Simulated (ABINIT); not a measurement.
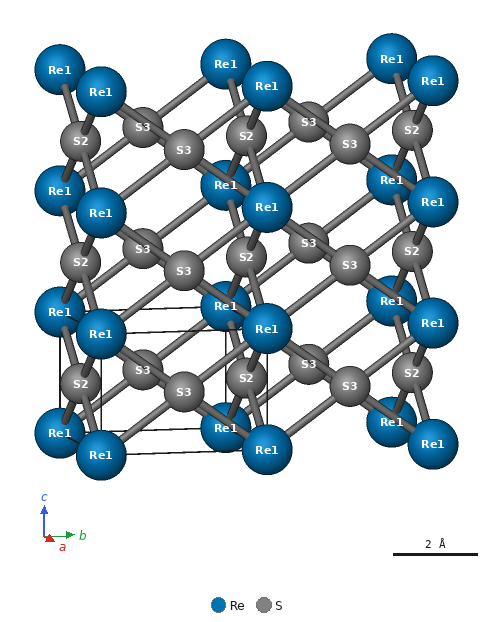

The structure (ball-and-stick view of the cell of the calculation, repeated 1 × 2 × 3, seen slightly off an axis; atoms are numbered from 1 in the order of the input). An atom can appear more than once, as a periodic image.

# ReS2: positron calculation (part 1 of 2)

The run: positron calculation of ReS2 (P4/mmm, 3 atoms in the cell). Method and program: Kohn-Sham DFT of a periodic cell, PBEsol, JTH PAW PBE v2.0, no spin polarisation (ABINIT 10.8.3).

The structure was built on a prototype by a generator; it need not be a known phase.

### The input
```
ndtset 2

pp_dirpath "./"
pseudos "Re.GGA_PBE-JTH.xml, S.GGA_PBE-JTH.xml"

structure "poscar:POSCAR"
natom 3

ecut 517.016339 eV
pawecutdg 38.0

ixc -116133

nstep 80

iomode 3
prteig 0
prtebands 0
prtwf 0

kptopt1 1
ngkpt1 5 5 6
nshiftk1 1
shiftk1 0.0 0.0 0.0
nband1 18
occopt1 3
tsmear1 0.05 eV
tolvrs1 1.0e-10
prtden1 1

positron2 1
ixcpositron2 11
getden2 1
kptopt2 0
nkpt2 1
kpt2 0.0 0.0 0.0
nband2 1
occopt2 2
occ2 1.0
posocc2 1.0
toldfe2 1.0e-7
nline2 10
nnsclo2 2
optforces2 0
optstress2 0
prtden2 0
```

### File POSCAR
```
ReS2
1.0
    4.1134400000      0.0000000000      0.0000000000
    0.0000000000      4.1134400000      0.0000000000
    0.0000000000      0.0000000000      2.9418800000
Re S
1 2
Direct
    0.0000000000      0.0000000000      0.0000000000  Re
    0.5000000000      0.0000000000      0.5000000000  S
    0.0000000000      0.5000000000      0.5000000000  S
```

Launch command:
```bash
abinit run.abi > log 2>&1
```

### What the program printed
```
.Version 10.8.3 of ABINIT
 DATASET    1 : space group P4/m m m (#123); Bravais tP (primitive tetrag.)
================================================================================
 Values of the parameters that define the memory need for DATASET  1.
     intxc =       0    ionmov =       0      iscf =      17    lmnmax =      18
     lnmax =       6     mgfft =      32  mpssoang =       3    mqgrid =    3001
     natom =       3  nloc_mem =       2    nspden =       1   nspinor =       1
    nsppol =       1      nsym =      16    n1xccc =       1    ntypat =       2
    occopt =       3   xclevel =       2
       mpw =        1345          nfft =       24576          nkpt =          24
 PAW method is used; the additional fine FFT grid is defined by:
   mgfftf=        45    nfftf =     64800
================================================================================
================================================================================

 DATASET    2 : space group P4/m m m (#123); Bravais tP (primitive tetrag.)
================================================================================
 Values of the parameters that define the memory need for DATASET  2.
     intxc =       0    ionmov =       0      iscf =      17    lmnmax =      18
     lnmax =       6     mgfft =      32  mpssoang =       3    mqgrid =    3001
     natom =       3  nloc_mem =       2    nspden =       1   nspinor =       1
    nsppol =       1      nsym =      16    n1xccc =       1    ntypat =       2
    occopt =       2   xclevel =       2
       mpw =         678          nfft =       24576          nkpt =           1
 PAW method is used; the additional fine FFT grid is defined by:
   mgfftf=        45    nfftf =     64800
================================================================================
================================================================================

--------------------------------------------------------------------------------
------------- Echo of variables that govern the present computation ------------
--------------------------------------------------------------------------------
 -outvars: echo values of preprocessed input variables --------
            acell      1.0000000000E+00  1.0000000000E+00  1.0000000000E+00 Bohr
              amu      1.86207000E+02  3.20660000E+01
             ecut      1.90000000E+01 Hartree
           getden1          0
           getden2          1
              ixc     -116133
      ixcpositron1          1
      ixcpositron2         11
           jdtset        1    2
           kptopt1          1
           kptopt2          0
         kptrlatt        5    0    0      0    5    0      0    0    6
          kptrlen1     3.33560850E+01
          kptrlen2     3.00000000E+01
            natom           3
            nband1         18
            nband2          1
           ndtset           2
            ngfft          32      32      24
          ngfftdg          45      45      32
             nkpt1         24
             nkpt2          1
            nline1          4
            nline2         10
           nnsclo1          0
           nnsclo2          2
            nstep          80
             nsym          16
           ntypat           2
           occopt1          3
           occopt2          2
        optforces1          2
        optforces2          0
        optstress1          1
        optstress2          0
        pawecutdg      3.80000000E+01 Hartree
         positron1          0
         positron2          1
           prtden1          1
           prtden2          0
        prtebands           0
           prteig           0
            prtwf           0
            rprim      7.7732750354E+00  0.0000000000E+00  0.0000000000E+00
                       0.0000000000E+00  7.7732750354E+00  0.0000000000E+00
                       0.0000000000E+00  0.0000000000E+00  5.5593474953E+00
           shiftk1     0.00000000E+00  0.00000000E+00  0.00000000E+00
           shiftk2     5.00000000E-01  5.00000000E-01  5.00000000E-01
          spgroup         123
           toldfe1     0.00000000E+00 Hartree
           toldfe2     1.00000000E-07 Hartree
           tolvrs1     1.00000000E-10
           tolvrs2     0.00000000E+00
           tsmear1     1.83746611E-03 Hartree
           tsmear2     1.00000000E-02 Hartree
            typat      1  2  2
           useylm           1
           xangst      0.0000000000E+00  0.0000000000E+00  0.0000000000E+00
                       2.0567200000E+00  0.0000000000E+00  1.4709400000E+00
                       0.0000000000E+00  2.0567200000E+00  1.4709400000E+00
            xcart      0.0000000000E+00  0.0000000000E+00  0.0000000000E+00
                       3.8866375177E+00  0.0000000000E+00  2.7796737476E+00
                       0.0000000000E+00  3.8866375177E+00  2.7796737476E+00
             xred      0.0000000000E+00  0.0000000000E+00  0.0000000000E+00
                       5.0000000000E-01  0.0000000000E+00  5.0000000000E-01
                       0.0000000000E+00  5.0000000000E-01  5.0000000000E-01
            znucl       75.00000   16.00000

================================================================================

 chkinp: Checking input parameters for consistency, jdtset=   1.

 chkinp: Checking input parameters for consistency, jdtset=   2.

================================================================================
== DATASET  1 ==================================================================

--- !DatasetInfo
iteration_state: {dtset: 1, }
dimensions: {natom: 3, nkpt: 24, mband: 18, nsppol: 1, nspinor: 1, nspden: 1, mpw: 1345, }
cutoff_energies: {ecut:  19.0, pawecutdg:  38.0, }
electrons: {nelect:   2.70000000E+01, charge:   0.00000000E+00, occopt:   3.00000000E+00, tsmear:   1.83746611E-03, }
meta: {optdriver: 0, ionmov: 0, optcell: 0, iscf: 17, paral_kgb: 0, }
...

 Real(R)+Recip(G) space primitive vectors, cartesian coordinates (Bohr,Bohr^-1):
 R(1)=  7.7732750  0.0000000  0.0000000  G(1)=  0.1286459  0.0000000  0.0000000
 R(2)=  0.0000000  7.7732750  0.0000000  G(2)=  0.0000000  0.1286459  0.0000000
 R(3)=  0.0000000  0.0000000  5.5593475  G(3)=  0.0000000  0.0000000  0.1798772
 Unit cell volume ucvol=  3.3591693E+02 bohr^3
 Angles (23,13,12)=  9.00000000E+01  9.00000000E+01  9.00000000E+01 degrees

 Coarse grid specifications (used for wave-functions):

 getcut: wavevector=  0.0000  0.0000  0.0000  ngfft=  32  32  24
         ecut(hartree)=     19.000   => boxcut(ratio)=   2.09799

 Fine grid specifications (used for densities):

 getcut: wavevector=  0.0000  0.0000  0.0000  ngfft=  45  45  32
         ecut(hartree)=     38.000   => boxcut(ratio)=   2.03982

--- Pseudopotential description ------------------------------------------------
- pspini: atom type   1  psp file is ./Re.GGA_PBE-JTH.xml
 Pseudopotential format is: paw10
 basis_size (lnmax)=  6 (lmn_size= 18), orbitals=   0   0   1   1   2   2
 Spheres core radius: rc_sph= 2.21457510
 Shapefunction is BESSEL type: shapef(r,l)=aa(1,l)*jl(q(1,l)*r)+aa(2,l)*jl(q(2,l)*r)
 Radius for shape functions =  2.01218764
 Compensation charge density is not taken into account in XC energy/potential

- pspini: atom type   2  psp file is ./S.GGA_PBE-JTH.xml
 Pseudopotential format is: paw10
 basis_size (lnmax)=  4 (lmn_size=  8), orbitals=   0   0   1   1
 Spheres core radius: rc_sph= 1.90380259
 Shapefunction is SIN type: shapef(r)=[sin(pi*r/rshp)/(pi*r/rshp)]**2
 Radius for shape functions =  1.40128485
 Compensation charge density is not taken into account in XC energy/potential

   1.47779421E+03                                ecore*ucvol(ha*bohr**3)
--------------------------------------------------------------------------------

================================================================================

--- !BeginCycle
iteration_state: {dtset: 1, }
solver: {iscf: 17, nstep: 80, nline: 4, wfoptalg: 10, }
tolerances: {tolvrs: 1.00E-10, }
...

     iter   Etot(hartree)      deltaE(h)  residm     nres2
 ETOT  1  -100.57619215674    -1.006E+02 1.362E+00 4.074E+00
 ETOT  2  -100.85793956497    -2.817E-01 1.446E-02 1.589E+00
 ETOT  3  -100.85663300185     1.307E-03 4.539E-03 3.039E-01
 ETOT  4  -100.85624737431     3.856E-04 1.559E-03 1.956E-01
 ETOT  5  -100.85595163412     2.957E-04 9.326E-04 4.307E-03
 ETOT  6  -100.85596098646    -9.352E-06 9.648E-04 2.289E-03
 ETOT  7  -100.85596290304    -1.917E-06 4.294E-04 5.242E-05
 ETOT  8  -100.85596372433    -8.213E-07 4.693E-04 1.184E-05
 ETOT  9  -100.85596393500    -2.107E-07 1.288E-04 4.614E-07
 ETOT 10  -100.85596393889    -3.895E-09 1.322E-04 3.649E-08
 ETOT 11  -100.85596393909    -1.988E-10 3.703E-05 1.287E-09
 ETOT 12  -100.85596393911    -2.359E-11 3.482E-05 3.027E-10
 ETOT 13  -100.85596393912    -2.245E-12 1.923E-05 8.290E-12

 At SCF step   13       nres2   =  8.29E-12 < tolvrs=  1.00E-10 =>converged.

 Cartesian components of stress tensor (hartree/bohr^3)
  sigma(1 1)=  2.54808883E-04  sigma(3 2)=  0.00000000E+00
  sigma(2 2)=  2.54808883E-04  sigma(3 1)=  0.00000000E+00
  sigma(3 3)=  9.65720001E-05  sigma(2 1)=  0.00000000E+00

--- !ResultsGS
iteration_state: {dtset: 1, }
comment   : Summary of ground state results
lattice_vectors:
- [  7.7732750,   0.0000000,   0.0000000, ]
- [  0.0000000,   7.7732750,   0.0000000, ]
- [  0.0000000,   0.0000000,   5.5593475, ]
lattice_lengths: [   7.77328,    7.77328,    5.55935, ]
lattice_angles: [ 90.000,  90.000,  90.000, ] # degrees, (23, 13, 12)
lattice_volume:   3.3591693E+02
convergence: {deltae: -2.245E-12, res2:  8.290E-12, residm:  1.923E-05, diffor: null, }
etotal    :  -1.00855964E+02
entropy   :   0.00000000E+00
fermie    :   3.02249010E-01
cartesian_stress_tensor: # hartree/bohr^3
- [  2.54808883E-04,   0.00000000E+00,   0.00000000E+00, ]
- [  0.00000000E+00,   2.54808883E-04,   0.00000000E+00, ]
- [  0.00000000E+00,   0.00000000E+00,   9.65720001E-05, ]
pressure_GPa:  -5.9449E+00
xred      :
- [  0.0000E+00,   0.0000E+00,   0.0000E+00, Re]
- [  5.0000E-01,   0.0000E+00,   5.0000E-01,  S]
- [  0.0000E+00,   5.0000E-01,   5.0000E-01,  S]
cartesian_forces: # hartree/bohr
- [ -0.00000000E+00,  -0.00000000E+00,  -0.00000000E+00, ]
- [ -0.00000000E+00,  -0.00000000E+00,  -0.00000000E+00, ]
- [ -0.00000000E+00,  -0.00000000E+00,  -0.00000000E+00, ]
force_length_stats: {min:   0.00000000E+00, max:   0.00000000E+00, mean:   0.00000000E+00, }
...

 Integrated electronic density in atomic spheres:
 ------------------------------------------------
 Atom  Sphere_radius  Integrated_density
    1        2.21458         12.03813131
    2        1.90380          3.53516113
    3        1.90380          3.53516113

================================================================================

 ----iterations are completed or convergence reached----

 Mean square residual over all n,k,spin=   12.174E-08; max=  19.234E-06
 reduced coordinates (array xred) for    3 atoms
       0.000000000000      0.000000000000      0.000000000000
       0.500000000000      0.000000000000      0.500000000000
       0.000000000000      0.500000000000      0.500000000000
 rms dE/dt=  0.0000E+00; max dE/dt=  0.0000E+00; dE/dt below (all hartree)
    1       0.000000000000      0.000000000000      0.000000000000
    2       0.000000000000      0.000000000000      0.000000000000
    3       0.000000000000      0.000000000000      0.000000000000
```

Timing: the ABINIT run behind this (3 atoms in its input) needed 18 s (wall time) on one thread of Arm Neoverse V2. The host was shared, so the time is rough.
